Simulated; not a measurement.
Single-point calculation of Rh₂Se

Rh₂Se (Fd-3m, 6 atoms in the cell), computed with DFT, r2SCAN, plane waves, PAW, no spin polarisation.

The structure is a generated one, with these elements put on the sites of a known structure type; it need not be a known phase. Figures and captions count atoms from 1; the log counts them from 0 in places.

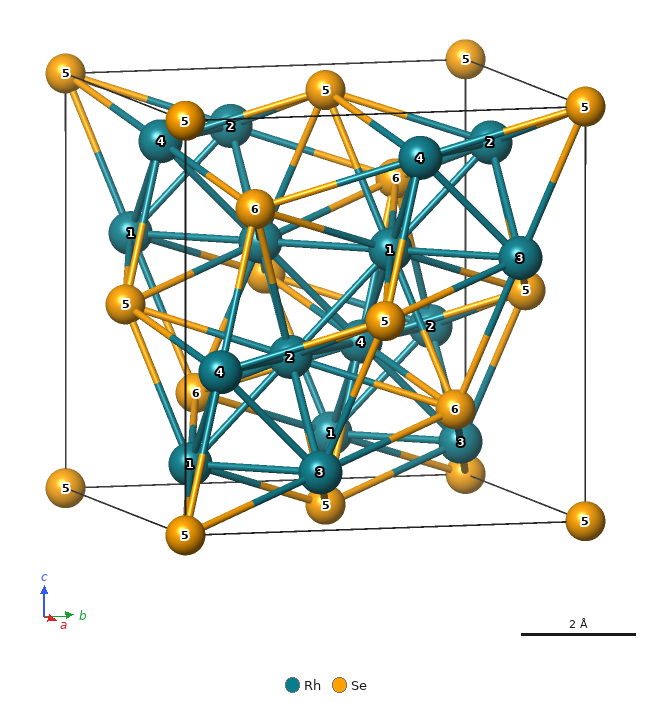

*The structure as given in the input (ball-and-stick view of the cell 4 times as large as that of the calculation, set on its symmetry axes, seen slightly off an axis; atoms are numbered from 1 in the order of the input).*

**Input**
```yaml
crystal:
  lattice:
    - [0.0, 3.676439, 3.676439]
    - [3.676439, 0.0, 3.676439]
    - [3.676439, 3.676439, 0.0]
  atoms:
    - { symbol: Rh, position: [0.625, 0.625, 0.625] }
    - { symbol: Rh, position: [0.125, 0.625, 0.625] }
    - { symbol: Rh, position: [0.625, 0.625, 0.125] }
    - { symbol: Rh, position: [0.625, 0.125, 0.625] }
    - { symbol: Se, position: [0.0, 0.0, 0.0] }
    - { symbol: Se, position: [0.25, 0.25, 0.25] }
  symmetry: { tolerance: 0.0003 }
kpoints:
  mp_grid: { grid: [4, 4, 4], shift: [0, 0, 0] }
magnetization:
  spin_polarized: false
scf:
  occupations: { method: cold, width: 0.0432 }
  n_extra_bands: 16
hamiltonian:
  pseudopotentials: { kind: paw }
  xc: r2scan
basis:
  ecutwfc: 500
output:
  forces: true
  stress: true
  eigenvalues: true
  write_density: true
  write_potential: true
  elf: true
  volumetric_format: npy
```

Launched with:
```bash
dft run input.yaml --threads 1 --pin off --max-ram 2560MiB --backend cpu --events-out ev --progress --plain --runs-dir out
```

**The program's output**
```
scf.n_extra_bands = 16 over 50 filled bands (N_el = 100.0): the run solves 66 bands
Engine: dft, aarch64-unknown-linux-gnu
Pseudopotentials: kind: paw
Pseudopotential: Rh, paw, valence charge 17, recommended cutoff 500 eV (meta_gga), Rh.paw
Pseudopotential: Se, paw, valence charge 16, recommended cutoff 500 eV (meta_gga), Se.paw
Functional definition: r2SCAN
  parameter k0 = 0.174
  parameter k1 = 0.065
  parameter a1 = 4.9479
  exchange = r2scan_x(k0 = k0, k1 = k1, a1 = a1)
  correlation = r2scan_c
Crystal: 6 atoms, lattice volume = 99.383 Å³
Basis set: ecut = 500 eV, 2565 PW (Γ), exchange–correlation on 160×160×160 points (64 copies of the dense FFT grid, shifted against one another)
Bands: 66, of which v1, the nominal top of the filled ones, is band 50 counted from 1 (49 counted from 0)
Symmetry: 48 space group operations
Space group: Fd-3m (ITA 227), of the structure as read, at distance tolerance 1.4e-3 Å
k-points: 8 of 64
Non-local potential: Rh, projectors of the file, l = 0: 3, l = 1: 2, l = 2: 2, l = 3: 1
Non-local potential: Se, projectors of the file, l = 0: 2, l = 1: 2, l = 2: 3, l = 3: 1
PAW form: soft (Blöchl's): semilocal exchange-correlation on the pseudo side does not see the compensation charge
PAW frozen core: Rh, regenerated for the run's functional (the file was generated under x = pbe(κ = 0.804, μ = 0.2195149727645171), c = pbe(β = 0.06672455060314922))
PAW frozen core: Se, regenerated for the run's functional (the file was generated under x = pbe(κ = 0.804, μ = 0.2195149727645171), c = pbe(β = 0.06672455060314922))
PAW one-centre angular grid: Rh, 590 points (default); XC on 160 Gauss nodes
PAW one-centre angular grid: Se, 590 points (default); XC on 160 Gauss nodes
Initial density: superposition of atomic densities (neutral atoms: chi_scale 0, normalization atom), corrected by the library's trained network
Initial wavefunctions: pseudopotential atomic-orbital guess
Functional: x = r2scan, c = r2scan; τ floored in thin density (d = 2e-4 eV/Å³)
SCF iter   1: F=—  HF=-36613.124883 eV  |F-HF|=—  |Δ(HF+E_count)|=         —  Δρ=1.60e-2  dr2=8.99e-2  dr2_τ=3.97e-2  ethr=1.77e-3  ⟨swp⟩=6.0  Hψ=1962  notcnv=0  defer=5
preconditioner: auto → Kerker (q_TF=auto, 2.731 Å⁻¹)  [metal: Δε(μ)=0.018 eV  Ē_g=9.851 eV  σ=0.043 eV  W_gap=0.31  n_scr=26 (ndim 8)  ℏωp=25.8 eV  f_vac=0.000  D(μ)=32.52/eV (n_scr^D=748)]
SCF iter   2: F=—  HF=-36613.191300 eV  |F-HF|=—  |Δ(HF+E_count)|=   6.64e-2  S|Δr|=    0.00e0  Δρ=9.44e-3  dr2=3.58e-2  dr2_τ=2.37e-3  ethr=8.99e-5  ⟨swp⟩=2.0  Hψ=844  notcnv=0  defer=78
SCF iter   3: F=—  HF=-36613.198029 eV  |F-HF|=—  |Δ(HF+E_count)|=   6.73e-3  S|Δr|=    0.00e0  Δρ=4.31e-3  dr2=3.28e-2  dr2_τ=2.31e-3  ethr=3.58e-5  ⟨swp⟩=2.9  Hψ=842  notcnv=0  defer=78
SCF iter   4: F=—  HF=-36613.196835 eV  |F-HF|=—  |Δ(HF+E_count)|=   1.19e-3  S|Δr|=    0.00e0  Δρ=1.13e-3  dr2=5.01e-4  dr2_τ=1.09e-4  ethr=3.28e-5  ⟨swp⟩=1.1  Hψ=468  notcnv=0  defer=78
SCF iter   5: F=—  HF=-36613.197115 eV  |F-HF|=—  |Δ(HF+E_count)|=   2.79e-4  S|Δr|=    0.00e0  Δρ=3.66e-4  dr2=7.19e-5  dr2_τ=5.15e-6  ethr=5.01e-7  ⟨swp⟩=2.0  Hψ=806  notcnv=0  defer=78
SCF iter   6: F=—  HF=-36613.197196 eV  |F-HF|=—  |Δ(HF+E_count)|=   8.18e-5  S|Δr|=    0.00e0  Δρ=8.70e-5  dr2=2.52e-6  dr2_τ=2.73e-7  ethr=7.19e-8  ⟨swp⟩=2.1  Hψ=739  notcnv=0  defer=78
SCF iter   7: F=—  HF=-36613.197200 eV  |F-HF|=—  |Δ(HF+E_count)|=   3.61e-6  S|Δr|=    0.00e0  Δρ=2.59e-5  dr2=7.81e-7  dr2_τ=5.69e-8  ethr=2.52e-9  ⟨swp⟩=2.0  Hψ=813  notcnv=0  defer=78
SCF iter   8: F=-36613.197200 eV  HF=-36613.197200 eV  |F-HF|=5.88e-8  |Δ(HF+E_count)|=   2.97e-7  S|Δr|=    0.00e0  Δρ=1.05e-5  dr2=6.91e-8  dr2_τ=3.84e-9  ethr=1.00e-10  ⟨swp⟩=11.2  Hψ=3918  notcnv=0
SCF 1 converged in 8 iterations: F = -36613.197200 eV  dr2 = 6.91e-8
  greatest PAW one-centre occupation: 1.001 electrons in one spin orbital (limit 2), on the Rh atom at site 3 (counted from 0), in its partial waves of l = 1
SCF converged after 8 iterations
Stability not checked: this state was not tested for a lower state beside it, because cold or Methfessel-Paxton smearing, or corrected tetrahedra, fill the levels in a way that the test cannot read (fill_not_monotonic; see scf.lower_state_search)
Free energy (F): -36613.197200 eV
Harris-Foulkes:  -36613.197200 eV  (|F-HF|=5.88e-8)
Internal energy: -36613.189799 eV  (E = F + TS)
E sigma→0 (E₀):  -36613.194733 eV
Entropy (-TS):   -0.007400 eV (-1.233 meV/atom)
Fermi energy:    16.829918 eV
--- Per-component energies (eV) ---
  E_band       = -1285.056765
  E_kinetic    = 2531.888076
  E_local      = -11267.719312  (includes V_loc(G=0)·N_el)
  E_nonlocal   = 252.083922
  E_hartree    = 4633.620683
  E_xc         = -1057.790779
  E_vxc        = -1459.123124  (∫ρ·V_xc dr)
  E_paw        = -18278.250265  (= ΣΔE_a)
  E_vpaw       = -704.234853  (= ΣTr[D̂ρ^β])
  E_aug_tail   = 0.002018  (compensation charges beyond the density's cutoff)
  E_vtau       = 94.809069  (kinetic-family band-sum trace: ∫τ·v_τ [+ j·A + Jᵃ·Aᵃ] dr)
  E_ewald      = -13422.014765
  E_core_change = -5.009378  (= ΣΔE_core)
  E_smearing   = -0.007400  (= −TS)
  E_closure    = 0.000000  (closes the sum)
  Σ components = -36613.197200   (vs F -36613.197200, Δ=0.00e0)
--- Forces (eV/Å), atoms counted from 1 ---
  atom   1  Rh     0.00000000    -0.00000000    -0.00000000
  atom   2  Rh     0.00000000    -0.00000000     0.00000000
  atom   3  Rh     0.00000000    -0.00000000     0.00000000
  atom   4  Rh     0.00000000     0.00000000    -0.00000000
  atom   5  Se    -0.00000000     0.00000000     0.00000000
  atom   6  Se    -0.00000000     0.00000000    -0.00000000
  max |Σ_I F_I| component: 2.78e-17 eV/Å
--- Stress (GPa, compression-positive) ---
       -2.694309       0.000000       0.000000
       -0.000000      -2.694309      -0.000000
        0.000000      -0.000000      -2.694309
  P = ⅓ Tr σ = -2.6943 GPa (-26.943 kbar)
--- Band table (eV; the first three rows and the last of 8) ---
  k-point 0: bands = ["-63.6831", "-63.5560", "-63.5560", "-63.5560", "-33.0707", "-33.0707", "-33.0707", "-33.0695", "-33.0695", "-33.0671", "-33.0671", "-33.0671", "-33.0671", "-33.0671", "-31.5583", "-30.9783", "-30.9783", "-30.9783", "-30.7469", "-30.7469", "-30.4931", "-30.4931", "-30.4931", "-30.4335", "-30.4335", "-30.4335", "1.4033", "3.9816", "9.8808", "10.6397", "10.6397", "10.6397", "12.0352", "12.0352", "12.0352", "12.8848", "12.8848", "13.8314", "13.8314", "13.8314", "15.7634", "16.1906", "16.1906", "16.1906", "16.2056", "16.2056", "16.2056", "16.3451", "16.3451", "17.0165", "17.0165", "17.0165", "18.4703", "18.4703", "18.4703", "19.9459", "20.7144", "20.7144", "24.6076", "24.6076", "24.6076", "25.6075", "25.6075", "25.6075", "31.9567", "31.9567"]
  k-point 1: bands = ["-63.6699", "-63.5694", "-63.5560", "-63.5560", "-33.0709", "-33.0709", "-33.0705", "-33.0692", "-33.0692", "-33.0675", "-33.0675", "-33.0672", "-33.0668", "-33.0668", "-31.4792", "-30.9733", "-30.9469", "-30.9469", "-30.7251", "-30.7251", "-30.5854", "-30.5215", "-30.5215", "-30.4611", "-30.4611", "-30.4335", "1.6775", "3.5920", "10.2507", "10.9229", "10.9229", "11.1806", "11.7819", "12.2102", "12.2102", "12.9400", "12.9400", "13.2418", "13.8231", "13.8231", "15.4176", "15.6158", "15.6158", "16.1527", "16.2327", "16.2327", "16.3746", "16.3746", "16.4099", "16.7763", "16.7763", "17.5966", "17.5966", "17.7087", "18.4701", "19.4114", "22.0674", "22.0674", "22.8366", "24.3389", "24.3389", "26.0998", "26.0998", "27.4669", "30.1792", "30.1792"]
  k-point 2: bands = ["-63.6515", "-63.5879", "-63.5560", "-63.5560", "-33.0711", "-33.0711", "-33.0702", "-33.0688", "-33.0688", "-33.0676", "-33.0676", "-33.0675", "-33.0667", "-33.0667", "-31.3823", "-30.9598", "-30.9152", "-30.9152", "-30.7039", "-30.6491", "-30.6491", "-30.6225", "-30.6225", "-30.4705", "-30.4705", "-30.4335", "2.0821", "3.1147", "10.0655", "11.2124", "11.3321", "11.3321", "12.2856", "12.2856", "12.8513", "12.8513", "13.1046", "13.9172", "14.2786", "14.3797", "14.3797", "14.7909", "14.7909", "15.3428", "15.9482", "15.9482", "16.1153", "16.2097", "16.2097", "16.2962", "16.2962", "17.4070", "17.8257", "17.8257", "18.4698", "19.7377", "22.8635", "23.1107", "23.1107", "23.3043", "23.3043", "27.3269", "27.3269", "28.2575", "30.5115", "30.9214"]
  k-point 7: bands = ["-63.6198", "-63.6198", "-63.5560", "-63.5560", "-33.0712", "-33.0712", "-33.0691", "-33.0691", "-33.0682", "-33.0682", "-33.0680", "-33.0680", "-33.0665", "-33.0665", "-31.1872", "-31.1872", "-30.8351", "-30.8351", "-30.7044", "-30.7044", "-30.6427", "-30.6427", "-30.5292", "-30.5292", "-30.5027", "-30.5027", "2.6023", "2.6023", "10.4260", "10.4260", "12.1718", "12.1718", "12.2823", "12.2823", "12.9362", "12.9362", "13.3198", "13.3198", "13.9652", "13.9652", "14.9207", "14.9207", "15.0344", "15.0344", "15.1584", "15.1584", "15.8903", "15.8903", "16.8485", "16.8485", "16.9319", "16.9319", "17.2524", "17.2524", "18.6731", "18.6731", "23.0140", "23.0140", "24.4854", "24.4854", "26.2994", "26.2994", "27.7254", "27.7254", "28.6769", "28.6769"]
```

**File rho_z.tsv**
```
# z_ang	rho[e/angstrom^3]
# format = dft-planar-average/11
# lattice	0.000000000	3.676439000	3.676439000
# lattice	3.676439000	0.000000000	3.676439000
# lattice	3.676439000	3.676439000	0.000000000
# sites	6
# site	45	4.595548750	4.595548750	4.595548750
# site	45	4.595548750	2.757329250	2.757329250
# site	45	2.757329250	2.757329250	4.595548750
# site	45	2.757329250	4.595548750	2.757329250
# site	34	0.000000000	0.000000000	0.000000000
# site	34	1.838219500	1.838219500	1.838219500
0.000000	1.191779e0
0.129982	1.231621e0
0.259963	1.187406e0
0.389945	1.123260e0
0.519927	1.083269e0
0.649909	1.072055e0
0.779890	1.083269e0
0.909872	1.123260e0
1.039854	1.187406e0
1.169836	1.231621e0
1.299817	1.191779e0
1.429799	1.040903e0
1.559781	8.223371e-1
1.689763	6.128417e-1
1.819744	4.636096e-1
1.949726	3.843895e-1
2.079708	3.645820e-1
2.209690	4.013054e-1
2.339671	5.058660e-1
2.469653	6.860796e-1
2.599635	9.358908e-1
2.729617	1.234054e0
2.859598	1.539775e0
2.989580	1.799226e0
3.119562	1.967570e0
3.249544	2.024752e0
3.379525	1.967570e0
3.509507	1.799226e0
3.639489	1.539775e0
3.769471	1.234054e0
3.899452	9.358908e-1
4.029434	6.860796e-1
4.159416	5.058660e-1
4.289398	4.013054e-1
4.419379	3.645820e-1
4.549361	3.843895e-1
4.679343	4.636096e-1
4.809325	6.128417e-1
4.939306	8.223371e-1
5.069288	1.040903e0
```

**File v_z.tsv**
```
# z_ang	v_es[eV]	v_tot[eV]
# format = dft-planar-average/11
# xc	r2scan
# density_cutoff_ev	2000
# datasets	Rh=:simpson_from_first_knot:soft:shift=0	Se=:simpson_from_first_knot:soft:shift=0
# lattice	0.000000000	3.676439000	3.676439000
# lattice	3.676439000	0.000000000	3.676439000
# lattice	3.676439000	3.676439000	0.000000000
# sites	6
# site	45	4.595548750	4.595548750	4.595548750
# site	45	4.595548750	2.757329250	2.757329250
# site	45	2.757329250	2.757329250	4.595548750
# site	45	2.757329250	4.595548750	2.757329250
# site	34	0.000000000	0.000000000	0.000000000
# site	34	1.838219500	1.838219500	1.838219500
0.000000	1.138611e1	-9.434073e-1
0.129982	1.003238e1	-2.723134e0
0.259963	8.670719e0	-4.403361e0
0.389945	7.503209e0	-5.834916e0
0.519927	6.728244e0	-6.790105e0
0.649909	6.460080e0	-7.110506e0
0.779890	6.728244e0	-6.790105e0
0.909872	7.503209e0	-5.834916e0
1.039854	8.670719e0	-4.403361e0
1.169836	1.003238e1	-2.723134e0
1.299817	1.138611e1	-9.434073e-1
1.429799	1.261260e1	7.228165e-1
1.559781	1.362089e1	2.068603e0
1.689763	1.430838e1	2.995822e0
1.819744	1.461481e1	3.427117e0
1.949726	1.456064e1	3.357864e0
2.079708	1.412245e1	2.746304e0
2.209690	1.311551e1	1.340874e0
2.339671	1.139385e1	-1.026350e0
2.469653	8.982121e0	-4.208714e0
2.599635	6.099715e0	-7.876080e0
2.729617	3.127229e0	-1.163205e1
2.859598	4.465422e-1	-1.493620e1
2.989580	-1.669156e0	-1.743213e1
3.119562	-3.025596e0	-1.912475e1
3.249544	-3.493855e0	-1.978223e1
3.379525	-3.025596e0	-1.912475e1
3.509507	-1.669156e0	-1.743213e1
3.639489	4.465422e-1	-1.493620e1
3.769471	3.127229e0	-1.163205e1
3.899452	6.099715e0	-7.876080e0
4.029434	8.982121e0	-4.208714e0
4.159416	1.139385e1	-1.026350e0
4.289398	1.311551e1	1.340874e0
4.419379	1.412245e1	2.746304e0
4.549361	1.456064e1	3.357864e0
4.679343	1.461481e1	3.427117e0
4.809325	1.430838e1	2.995822e0
4.939306	1.362089e1	2.068603e0
5.069288	1.261260e1	7.228165e-1
```

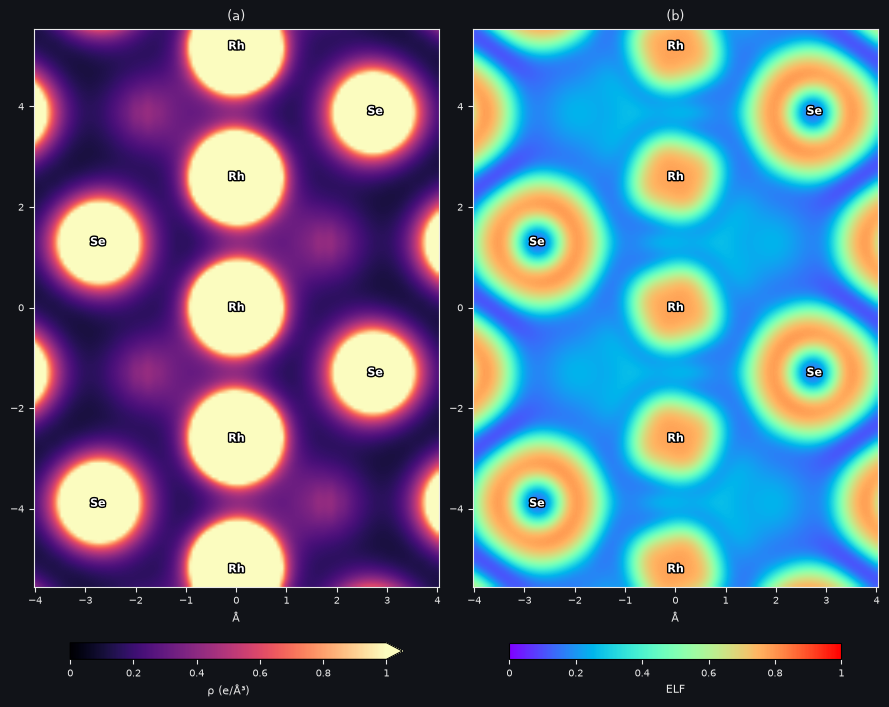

*(a) valence charge density (pseudo); (b) ELF on the (011) plane of the conventional cell.*

The section cuts through Rh and Se sites. Rh–Rh (2.60 Å): ρ is about 0.41 e/Å³ halfway; the ELF is about 0.25 at the midpoint (no localised pair between them). Rh–Se (3.05 Å): ρ at the midpoint is about 0.2 e/Å³; the ELF peaks at about 0.80 in the valence shell of Se, 0.8 Å from its nucleus, and drops to about 0.15 between the two atoms. Away from the nuclei the density in this plane falls to 0.12 e/Å³ at its lowest. The strong features right at Rh lie inside the PAW spheres (semicore, d or f shells) and say nothing about bonding. Core electrons are frozen (PAW), so the fields are smoothed inside the atomic spheres.

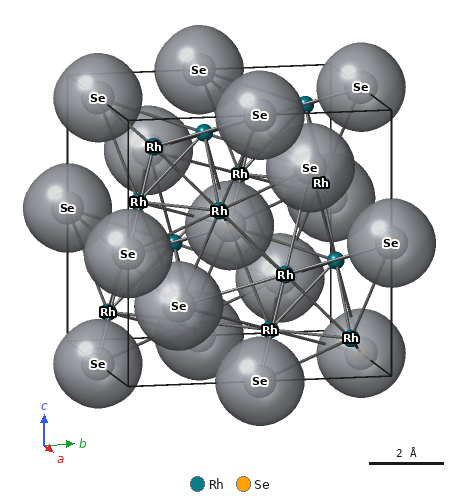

*Isosurface of the electron localisation function at 0.55 (grey), seen slightly off an axis. Core shells and regions of very low density are left out. Sticks mark near contacts. The outline is the cell set on symmetry axes.*

Profiles from the grid: Rh–Rh (2.60 Å): the ELF is about 0.25 at the midpoint; no shared electron pair. Rh–Se (3.05 Å): the ELF peaks at about 0.80 in the valence shell of Se, 0.8 Å from its nucleus, and drops to about 0.15 between the two atoms.

**Key numbers**

```tsv
quantity	value
outcome	converged
space group (tolerance 0.01 Å)	Fd-3m (227)
electrons treated	100
free energy	−36613.1972 eV
Fermi energy	16.830 eV
pressure	−2.69 GPa
largest force (length of the vector)	under 0.001 eV/Å
hardware	1 thread of an Arm (aarch64) CPU, shared host
wall time	12 s
peak memory	0.64 GiB
```

Settings chosen away from the usual ones: scf.n_extra_bands set to 16.
